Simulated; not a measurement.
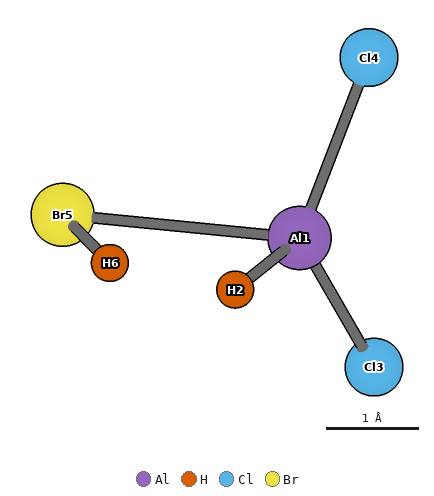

Figure 1. The input geometry (ball-and-stick view, seen at a tilt; atoms are numbered from 1 in the order of the input). Sticks mark near contacts. Bond lengths as drawn: Al–Br 2.70 Å, Al–Cl 2.11 Å, Al–H 1.62 Å and Br–H 1.50 Å.

Run report: AlH2BrCl2, molecular dynamics (part 1 of 5)

AlH2BrCl2, computed with RKS PBE-D4/def2-SVP.

It belongs to a series of runs on one base structure; here: dynamics from the highest image of the converged band. Figures and captions count atoms from 1; the log counts them from 0 in places.

**Input**
```yaml
crystal:
  periodic: [false, false, false]
  atoms:
    - { symbol: Al, position_ang: [0.012202, -0.08372, 0.043572] }
    - { symbol: H, position_ang: [0.014244, 0.265152, 1.625841] }
    - { symbol: Cl, position_ang: [1.827439, 0.136399, -1.01131] }
    - { symbol: Cl, position_ang: [-1.82482, 0.05728, -0.986964] }
    - { symbol: Br, position_ang: [0.075597, -2.591223, 1.036262] }
    - { symbol: H, position_ang: [0.051037, -1.315589, 1.827299] }
basis:
  gaussian: { orbitals: def2-SVP }
hamiltonian:
  xc: pbe
  dispersion: d4
md:
  timestep: 0.5
  n_steps: 200
  ensemble: nve
  temperature: 100.0
  initial_velocities: maxwell_boltzmann
  seed: 8332
```

Run as:
```bash
dft run input.yaml --threads 2 --pin off --max-ram 3072MiB --backend cpu --events-out ev --progress --plain --runs-dir out
```

**Log**
```
Engine: dft, aarch64-unknown-linux-gnu
Functional definition: PBE
  parameter kappa = 0.804
  parameter beta = 0.06672455060314922
  exchange = pbe_x(kappa = kappa, mu = beta*pi^2/3)
  correlation = pbe_c(beta = beta)
1044 factors; their error is unknown
mean field evaluation 1: about -101680.7526 eV, gradient 2.0e1 eV
mean field evaluation 2: about -101680.3399 eV, gradient 2.4e1 eV
mean field evaluation 4: about -101681.8418 eV, gradient 6.7e-1 eV
mean field evaluation 8: about -101681.8408 eV, gradient 1.0e-2 eV
mean field evaluation 16: about -101681.7482 eV, gradient 4.2e-5 eV
mean field -101681.74824093 eV, -3736.7353254897 hartree, gradient 4.2e-5 eV, S^2 0.000000; 0 other end points of the search recorded, 0 dependent functions left out
the calculation of the forces begins
reference -101681.74827586 eV, -3736.7353267735 hartree; 42, 42 occupied and 54, 54 virtual orbitals, 1044 factors
md step     0: t =     0.00 fs  T =   100.0 K  F+E_penalty+E_count = -101681.93350907 eV  E_kin = 0.051704 eV  conserved = -101681.88180508 eV  (24 SCF iters)
these checks for a lower state are left out or cut short: starts, cluster_reference, orbital_swaps, neighbouring_geometries, increment
1044 factors; their error is unknown
mean field -101681.74849181 eV, -3736.7353347094 hartree, gradient 1.0e-5 eV, S^2 0.000000; 0 other end points of the search recorded, 0 dependent functions left out
the calculation of the forces begins
reference -101681.74852676 eV, -3736.7353359937 hartree; 42, 42 occupied and 54, 54 virtual orbitals, 1044 factors
md step     1: t =     0.50 fs  T =   100.4 K  F+E_penalty+E_count = -101681.93368952 eV  E_kin = 0.051886 eV  conserved = -101681.88180340 eV  (28 SCF iters)
[... from here on the SCF iterations and repeated set-up lines of each step are left out, up to the last step ...]
md step     2: t =     1.00 fs  T =    99.9 K  F+E_penalty+E_count = -101681.93342801 eV  E_kin = 0.051629 eV  conserved = -101681.88179900 eV  (28 SCF iters)
md step     3: t =     1.50 fs  T =    98.6 K  F+E_penalty+E_count = -101681.93279380 eV  E_kin = 0.051001 eV  conserved = -101681.88179242 eV  (28 SCF iters)
md step     4: t =     2.00 fs  T =    96.9 K  F+E_penalty+E_count = -101681.93189108 eV  E_kin = 0.050107 eV  conserved = -101681.88178439 eV  (28 SCF iters)
md step     5: t =     2.50 fs  T =    94.9 K  F+E_penalty+E_count = -101681.93084683 eV  E_kin = 0.049071 eV  conserved = -101681.88177586 eV  (28 SCF iters)
md step     6: t =     3.00 fs  T =    92.9 K  F+E_penalty+E_count = -101681.92979624 eV  E_kin = 0.048028 eV  conserved = -101681.88176775 eV  (28 SCF iters)
md step     7: t =     3.50 fs  T =    91.1 K  F+E_penalty+E_count = -101681.92886777 eV  E_kin = 0.047107 eV  conserved = -101681.88176100 eV  (28 SCF iters)
md step     8: t =     4.00 fs  T =    89.8 K  F+E_penalty+E_count = -101681.92816874 eV  E_kin = 0.046412 eV  conserved = -101681.88175657 eV  (28 SCF iters)
md step     9: t =     4.50 fs  T =    89.0 K  F+E_penalty+E_count = -101681.92777216 eV  E_kin = 0.046017 eV  conserved = -101681.88175469 eV  (28 SCF iters)
md step    10: t =     5.00 fs  T =    88.9 K  F+E_penalty+E_count = -101681.92770869 eV  E_kin = 0.045953 eV  conserved = -101681.88175582 eV  (27 SCF iters)
md step    11: t =     5.50 fs  T =    89.4 K  F+E_penalty+E_count = -101681.92796124 eV  E_kin = 0.046201 eV  conserved = -101681.88176000 eV  (27 SCF iters)
md step    12: t =     6.00 fs  T =    90.3 K  F+E_penalty+E_count = -101681.92846566 eV  E_kin = 0.046699 eV  conserved = -101681.88176678 eV  (27 SCF iters)
md step    13: t =     6.50 fs  T =    91.6 K  F+E_penalty+E_count = -101681.92911789 eV  E_kin = 0.047343 eV  conserved = -101681.88177534 eV  (27 SCF iters)
md step    14: t =     7.00 fs  T =    92.8 K  F+E_penalty+E_count = -101681.92978750 eV  E_kin = 0.048003 eV  conserved = -101681.88178454 eV  (27 SCF iters)
md step    15: t =     7.50 fs  T =    93.9 K  F+E_penalty+E_count = -101681.93033709 eV  E_kin = 0.048544 eV  conserved = -101681.88179272 eV  (27 SCF iters)
md step    16: t =     8.00 fs  T =    94.5 K  F+E_penalty+E_count = -101681.93064656 eV  E_kin = 0.048848 eV  conserved = -101681.88179832 eV  (27 SCF iters)
md step    17: t =     8.50 fs  T =    94.5 K  F+E_penalty+E_count = -101681.93063787 eV  E_kin = 0.048838 eV  conserved = -101681.88179991 eV  (26 SCF iters)
md step    18: t =     9.00 fs  T =    93.8 K  F+E_penalty+E_count = -101681.93029654 eV  E_kin = 0.048500 eV  conserved = -101681.88179669 eV  (27 SCF iters)
md step    19: t =     9.50 fs  T =    92.6 K  F+E_penalty+E_count = -101681.92968369 eV  E_kin = 0.047895 eV  conserved = -101681.88178863 eV  (28 SCF iters)
md step    20: t =    10.00 fs  T =    91.2 K  F+E_penalty+E_count = -101681.92893446 eV  E_kin = 0.047158 eV  conserved = -101681.88177695 eV  (27 SCF iters)
md step    21: t =    10.50 fs  T =    89.9 K  F+E_penalty+E_count = -101681.92823899 eV  E_kin = 0.046475 eV  conserved = -101681.88176371 eV  (27 SCF iters)
md step    22: t =    11.00 fs  T =    89.1 K  F+E_penalty+E_count = -101681.92780872 eV  E_kin = 0.046057 eV  conserved = -101681.88175170 eV  (27 SCF iters)
md step    23: t =    11.50 fs  T =    89.1 K  F+E_penalty+E_count = -101681.92783329 eV  E_kin = 0.046090 eV  conserved = -101681.88174378 eV  (27 SCF iters)
md step    24: t =    12.00 fs  T =    90.3 K  F+E_penalty+E_count = -101681.92843788 eV  E_kin = 0.046696 eV  conserved = -101681.88174143 eV  (27 SCF iters)
md step    25: t =    12.50 fs  T =    92.7 K  F+E_penalty+E_count = -101681.92965555 eV  E_kin = 0.047910 eV  conserved = -101681.88174586 eV  (27 SCF iters)
md step    26: t =    13.00 fs  T =    96.0 K  F+E_penalty+E_count = -101681.93141706 eV  E_kin = 0.049661 eV  conserved = -101681.88175577 eV  (27 SCF iters)
md step    27: t =    13.50 fs  T =   100.2 K  F+E_penalty+E_count = -101681.93356836 eV  E_kin = 0.051800 eV  conserved = -101681.88176886 eV  (27 SCF iters)
md step    28: t =    14.00 fs  T =   104.7 K  F+E_penalty+E_count = -101681.93590629 eV  E_kin = 0.054124 eV  conserved = -101681.88178216 eV  (28 SCF iters)
md step    29: t =    14.50 fs  T =   109.1 K  F+E_penalty+E_count = -101681.93822486 eV  E_kin = 0.056432 eV  conserved = -101681.88179285 eV  (28 SCF iters)
md step    30: t =    15.00 fs  T =   113.3 K  F+E_penalty+E_count = -101681.94035950 eV  E_kin = 0.058561 eV  conserved = -101681.88179888 eV  (28 SCF iters)
md step    31: t =    15.50 fs  T =   116.9 K  F+E_penalty+E_count = -101681.94221919 eV  E_kin = 0.060420 eV  conserved = -101681.88179938 eV  (28 SCF iters)
md step    32: t =    16.00 fs  T =   119.9 K  F+E_penalty+E_count = -101681.94380028 eV  E_kin = 0.062006 eV  conserved = -101681.88179471 eV  (28 SCF iters)
md step    33: t =    16.50 fs  T =   122.6 K  F+E_penalty+E_count = -101681.94518135 eV  E_kin = 0.063395 eV  conserved = -101681.88178617 eV  (28 SCF iters)
md step    34: t =    17.00 fs  T =   125.2 K  F+E_penalty+E_count = -101681.94650225 eV  E_kin = 0.064727 eV  conserved = -101681.88177564 eV  (29 SCF iters)
md step    35: t =    17.50 fs  T =   128.0 K  F+E_penalty+E_count = -101681.94793375 eV  E_kin = 0.066168 eV  conserved = -101681.88176540 eV  (27 SCF iters)
md step    36: t =    18.00 fs  T =   131.3 K  F+E_penalty+E_count = -101681.94964286 eV  E_kin = 0.067886 eV  conserved = -101681.88175731 eV  (25 SCF iters)
md step    37: t =    18.50 fs  T =   135.4 K  F+E_penalty+E_count = -101681.95176141 eV  E_kin = 0.070008 eV  conserved = -101681.88175292 eV  (27 SCF iters)
md step    38: t =    19.00 fs  T =   140.4 K  F+E_penalty+E_count = -101681.95436094 eV  E_kin = 0.072608 eV  conserved = -101681.88175321 eV  (27 SCF iters)
md step    39: t =    19.50 fs  T =   146.4 K  F+E_penalty+E_count = -101681.95743757 eV  E_kin = 0.075679 eV  conserved = -101681.88175833 eV  (27 SCF iters)
md step    40: t =    20.00 fs  T =   153.1 K  F+E_penalty+E_count = -101681.96090928 eV  E_kin = 0.079142 eV  conserved = -101681.88176766 eV  (27 SCF iters)
md step    41: t =    20.50 fs  T =   160.2 K  F+E_penalty+E_count = -101681.96462596 eV  E_kin = 0.082846 eV  conserved = -101681.88177981 eV  (27 SCF iters)
md step    42: t =    21.00 fs  T =   167.5 K  F+E_penalty+E_count = -101681.96839237 eV  E_kin = 0.086600 eV  conserved = -101681.88179268 eV  (27 SCF iters)
md step    43: t =    21.50 fs  T =   174.5 K  F+E_penalty+E_count = -101681.97200174 eV  E_kin = 0.090198 eV  conserved = -101681.88180370 eV  (27 SCF iters)
md step    44: t =    22.00 fs  T =   180.8 K  F+E_penalty+E_count = -101681.97527612 eV  E_kin = 0.093466 eV  conserved = -101681.88181037 eV  (27 SCF iters)
md step    45: t =    22.50 fs  T =   186.2 K  F+E_penalty+E_count = -101681.97810593 eV  E_kin = 0.096295 eV  conserved = -101681.88181077 eV  (27 SCF iters)
md step    46: t =    23.00 fs  T =   190.8 K  F+E_penalty+E_count = -101681.98047977 eV  E_kin = 0.098676 eV  conserved = -101681.88180394 eV  (27 SCF iters)
md step    47: t =    23.50 fs  T =   194.8 K  F+E_penalty+E_count = -101681.98249633 eV  E_kin = 0.100705 eV  conserved = -101681.88179137 eV  (27 SCF iters)
md step    48: t =    24.00 fs  T =   198.4 K  F+E_penalty+E_count = -101681.98434698 eV  E_kin = 0.102572 eV  conserved = -101681.88177520 eV  (27 SCF iters)
md step    49: t =    24.50 fs  T =   202.1 K  F+E_penalty+E_count = -101681.98627517 eV  E_kin = 0.104515 eV  conserved = -101681.88175995 eV  (27 SCF iters)
md step    50: t =    25.00 fs  T =   206.5 K  F+E_penalty+E_count = -101681.98851199 eV  E_kin = 0.106762 eV  conserved = -101681.88174985 eV  (27 SCF iters)
md step    51: t =    25.50 fs  T =   211.7 K  F+E_penalty+E_count = -101681.99120990 eV  E_kin = 0.109462 eV  conserved = -101681.88174832 eV  (27 SCF iters)
md step    52: t =    26.00 fs  T =   217.8 K  F+E_penalty+E_count = -101681.99439131 eV  E_kin = 0.112635 eV  conserved = -101681.88175659 eV  (27 SCF iters)
md step    53: t =    26.50 fs  T =   224.7 K  F+E_penalty+E_count = -101681.99793024 eV  E_kin = 0.116157 eV  conserved = -101681.88177327 eV  (27 SCF iters)
md step    54: t =    27.00 fs  T =   231.7 K  F+E_penalty+E_count = -101682.00157467 eV  E_kin = 0.119780 eV  conserved = -101681.88179466 eV  (27 SCF iters)
md step    55: t =    27.50 fs  T =   238.3 K  F+E_penalty+E_count = -101682.00500398 eV  E_kin = 0.123188 eV  conserved = -101681.88181600 eV  (24 SCF iters)
md step    56: t =    28.00 fs  T =   243.8 K  F+E_penalty+E_count = -101682.00790460 eV  E_kin = 0.126072 eV  conserved = -101681.88183226 eV  (27 SCF iters)
md step    57: t =    28.50 fs  T =   248.0 K  F+E_penalty+E_count = -101682.01004398 eV  E_kin = 0.128204 eV  conserved = -101681.88184005 eV  (27 SCF iters)
md step    58: t =    29.00 fs  T =   250.4 K  F+E_penalty+E_count = -101682.01132253 eV  E_kin = 0.129484 eV  conserved = -101681.88183824 eV  (27 SCF iters)
md step    59: t =    29.50 fs  T =   251.4 K  F+E_penalty+E_count = -101682.01179280 eV  E_kin = 0.129965 eV  conserved = -101681.88182763 eV  (27 SCF iters)
md step    60: t =    30.00 fs  T =   251.1 K  F+E_penalty+E_count = -101682.01164579 eV  E_kin = 0.129835 eV  conserved = -101681.88181079 eV  (27 SCF iters)
md step    61: t =    30.50 fs  T =   250.2 K  F+E_penalty+E_count = -101682.01116968 eV  E_kin = 0.129378 eV  conserved = -101681.88179128 eV  (27 SCF iters)
md step    62: t =    31.00 fs  T =   249.3 K  F+E_penalty+E_count = -101682.01069277 eV  E_kin = 0.128920 eV  conserved = -101681.88177291 eV  (27 SCF iters)
md step    63: t =    31.50 fs  T =   249.0 K  F+E_penalty+E_count = -101682.01052230 eV  E_kin = 0.128763 eV  conserved = -101681.88175902 eV  (27 SCF iters)
md step    64: t =    32.00 fs  T =   249.8 K  F+E_penalty+E_count = -101682.01089029 eV  E_kin = 0.129138 eV  conserved = -101681.88175207 eV  (27 SCF iters)
md step    65: t =    32.50 fs  T =   251.7 K  F+E_penalty+E_count = -101682.01191399 eV  E_kin = 0.130161 eV  conserved = -101681.88175318 eV  (27 SCF iters)
md step    66: t =    33.00 fs  T =   254.9 K  F+E_penalty+E_count = -101682.01357697 eV  E_kin = 0.131815 eV  conserved = -101681.88176212 eV  (27 SCF iters)
md step    67: t =    33.50 fs  T =   259.1 K  F+E_penalty+E_count = -101682.01573238 eV  E_kin = 0.133955 eV  conserved = -101681.88177735 eV  (27 SCF iters)
md step    68: t =    34.00 fs  T =   263.7 K  F+E_penalty+E_count = -101682.01812855 eV  E_kin = 0.136332 eV  conserved = -101681.88179609 eV  (27 SCF iters)
md step    69: t =    34.50 fs  T =   268.1 K  F+E_penalty+E_count = -101682.02045353 eV  E_kin = 0.138639 eV  conserved = -101681.88181475 eV  (27 SCF iters)
md step    70: t =    35.00 fs  T =   271.9 K  F+E_penalty+E_count = -101682.02239241 eV  E_kin = 0.140563 eV  conserved = -101681.88182961 eV  (27 SCF iters)
md step    71: t =    35.50 fs  T =   274.4 K  F+E_penalty+E_count = -101682.02368770 eV  E_kin = 0.141850 eV  conserved = -101681.88183733 eV  (27 SCF iters)
md step    72: t =    36.00 fs  T =   275.3 K  F+E_penalty+E_count = -101682.02419204 eV  E_kin = 0.142356 eV  conserved = -101681.88183605 eV  (27 SCF iters)
md step    73: t =    36.50 fs  T =   274.8 K  F+E_penalty+E_count = -101682.02389951 eV  E_kin = 0.142074 eV  conserved = -101681.88182587 eV  (24 SCF iters)
md step    74: t =    37.00 fs  T =   273.0 K  F+E_penalty+E_count = -101682.02294610 eV  E_kin = 0.141138 eV  conserved = -101681.88180851 eV  (27 SCF iters)
md step    75: t =    37.50 fs  T =   270.4 K  F+E_penalty+E_count = -101682.02157774 eV  E_kin = 0.139789 eV  conserved = -101681.88178854 eV  (27 SCF iters)
md step    76: t =    38.00 fs  T =   267.5 K  F+E_penalty+E_count = -101682.02008649 eV  E_kin = 0.138316 eV  conserved = -101681.88177083 eV  (27 SCF iters)
md step    77: t =    38.50 fs  T =   264.9 K  F+E_penalty+E_count = -101682.01873542 eV  E_kin = 0.136976 eV  conserved = -101681.88175972 eV  (27 SCF iters)
md step    78: t =    39.00 fs  T =   262.9 K  F+E_penalty+E_count = -101682.01769088 eV  E_kin = 0.135933 eV  conserved = -101681.88175763 eV  (27 SCF iters)
md step    79: t =    39.50 fs  T =   261.5 K  F+E_penalty+E_count = -101682.01698373 eV  E_kin = 0.135219 eV  conserved = -101681.88176486 eV  (27 SCF iters)
md step    80: t =    40.00 fs  T =   260.6 K  F+E_penalty+E_count = -101682.01650910 eV  E_kin = 0.134730 eV  conserved = -101681.88177862 eV  (27 SCF iters)
md step    81: t =    40.50 fs  T =   259.7 K  F+E_penalty+E_count = -101682.01606646 eV  E_kin = 0.134272 eV  conserved = -101681.88179465 eV  (27 SCF iters)
md step    82: t =    41.00 fs  T =   258.4 K  F+E_penalty+E_count = -101682.01542360 eV  E_kin = 0.133615 eV  conserved = -101681.88180864 eV  (27 SCF iters)
md step    83: t =    41.50 fs  T =   256.4 K  F+E_penalty+E_count = -101682.01438389 eV  E_kin = 0.132567 eV  conserved = -101681.88181667 eV  (27 SCF iters)
md step    84: t =    42.00 fs  T =   253.4 K  F+E_penalty+E_count = -101682.01284049 eV  E_kin = 0.131023 eV  conserved = -101681.88181756 eV  (27 SCF iters)
md step    85: t =    42.50 fs  T =   249.5 K  F+E_penalty+E_count = -101682.01079980 eV  E_kin = 0.128988 eV  conserved = -101681.88181138 eV  (27 SCF iters)
md step    86: t =    43.00 fs  T =   244.8 K  F+E_penalty+E_count = -101682.00837731 eV  E_kin = 0.126577 eV  conserved = -101681.88180008 eV  (27 SCF iters)
md step    87: t =    43.50 fs  T =   239.8 K  F+E_penalty+E_count = -101682.00576724 eV  E_kin = 0.123981 eV  conserved = -101681.88178653 eV  (27 SCF iters)
md step    88: t =    44.00 fs  T =   234.8 K  F+E_penalty+E_count = -101682.00319742 eV  E_kin = 0.121424 eV  conserved = -101681.88177367 eV  (27 SCF iters)
md step    89: t =    44.50 fs  T =   230.4 K  F+E_penalty+E_count = -101682.00088089 eV  E_kin = 0.119117 eV  conserved = -101681.88176421 eV  (27 SCF iters)
md step    90: t =    45.00 fs  T =   226.7 K  F+E_penalty+E_count = -101681.99897285 eV  E_kin = 0.117213 eV  conserved = -101681.88176010 eV  (27 SCF iters)
md step    91: t =    45.50 fs  T =   223.9 K  F+E_penalty+E_count = -101681.99754037 eV  E_kin = 0.115778 eV  conserved = -101681.88176213 eV  (25 SCF iters)
md step    92: t =    46.00 fs  T =   222.0 K  F+E_penalty+E_count = -101681.99654916 eV  E_kin = 0.114779 eV  conserved = -101681.88177001 eV  (27 SCF iters)
md step    93: t =    46.50 fs  T =   220.7 K  F+E_penalty+E_count = -101681.99586836 eV  E_kin = 0.114086 eV  conserved = -101681.88178214 eV  (27 SCF iters)
md step    94: t =    47.00 fs  T =   219.5 K  F+E_penalty+E_count = -101681.99529424 eV  E_kin = 0.113498 eV  conserved = -101681.88179665 eV  (27 SCF iters)
md step    95: t =    47.50 fs  T =   218.1 K  F+E_penalty+E_count = -101681.99458691 eV  E_kin = 0.112777 eV  conserved = -101681.88181032 eV  (27 SCF iters)
md step    96: t =    48.00 fs  T =   216.0 K  F+E_penalty+E_count = -101681.99351930 eV  E_kin = 0.111699 eV  conserved = -101681.88182009 eV  (27 SCF iters)
md step    97: t =    48.50 fs  T =   213.0 K  F+E_penalty+E_count = -101681.99192696 eV  E_kin = 0.110104 eV  conserved = -101681.88182321 eV  (27 SCF iters)
md step    98: t =    49.00 fs  T =   208.8 K  F+E_penalty+E_count = -101681.98975048 eV  E_kin = 0.107932 eV  conserved = -101681.88181830 eV  (27 SCF iters)
md step    99: t =    49.50 fs  T =   203.6 K  F+E_penalty+E_count = -101681.98705804 eV  E_kin = 0.105253 eV  conserved = -101681.88180545 eV  (27 SCF iters)
md step   100: t =    50.00 fs  T =   197.8 K  F+E_penalty+E_count = -101681.98404088 eV  E_kin = 0.102254 eV  conserved = -101681.88178738 eV  (28 SCF iters)
md step   101: t =    50.50 fs  T =   191.9 K  F+E_penalty+E_count = -101681.98097492 eV  E_kin = 0.099207 eV  conserved = -101681.88176804 eV  (28 SCF iters)
md step   102: t =    51.00 fs  T =   186.5 K  F+E_penalty+E_count = -101681.97815744 eV  E_kin = 0.096405 eV  conserved = -101681.88175236 eV  (27 SCF iters)
md step   103: t =    51.50 fs  T =   182.0 K  F+E_penalty+E_count = -101681.97583099 eV  E_kin = 0.094087 eV  conserved = -101681.88174439 eV  (27 SCF iters)
md step   104: t =    52.00 fs  T =   178.7 K  F+E_penalty+E_count = -101681.97411816 eV  E_kin = 0.092372 eV  conserved = -101681.88174653 eV  (27 SCF iters)
md step   105: t =    52.50 fs  T =   176.4 K  F+E_penalty+E_count = -101681.97298595 eV  E_kin = 0.091228 eV  conserved = -101681.88175821 eV  (27 SCF iters)
md step   106: t =    53.00 fs  T =   175.0 K  F+E_penalty+E_count = -101681.97225355 eV  E_kin = 0.090477 eV  conserved = -101681.88177629 eV  (27 SCF iters)
md step   107: t =    53.50 fs  T =   173.8 K  F+E_penalty+E_count = -101681.97164099 eV  E_kin = 0.089845 eV  conserved = -101681.88179587 eV  (27 SCF iters)
md step   108: t =    54.00 fs  T =   172.2 K  F+E_penalty+E_count = -101681.97084426 eV  E_kin = 0.089032 eV  conserved = -101681.88181192 eV  (27 SCF iters)
md step   109: t =    54.50 fs  T =   169.8 K  F+E_penalty+E_count = -101681.96961399 eV  E_kin = 0.087793 eV  conserved = -101681.88182066 eV  (27 SCF iters)
md step   110: t =    55.00 fs  T =   166.3 K  F+E_penalty+E_count = -101681.96781581 eV  E_kin = 0.085996 eV  conserved = -101681.88181981 eV  (25 SCF iters)
md step   111: t =    55.50 fs  T =   161.8 K  F+E_penalty+E_count = -101681.96546096 eV  E_kin = 0.083651 eV  conserved = -101681.88181027 eV  (27 SCF iters)
md step   112: t =    56.00 fs  T =   156.5 K  F+E_penalty+E_count = -101681.96269885 eV  E_kin = 0.080905 eV  conserved = -101681.88179425 eV  (27 SCF iters)
```

The PBE-D4/def2-SVP dynamics run behind this (6 atoms in its input) took 4.3 min of wall time on 2 threads of Arm Neoverse V2, with a peak memory of 0.15 GiB. The host was shared with other jobs. The program was a development build.
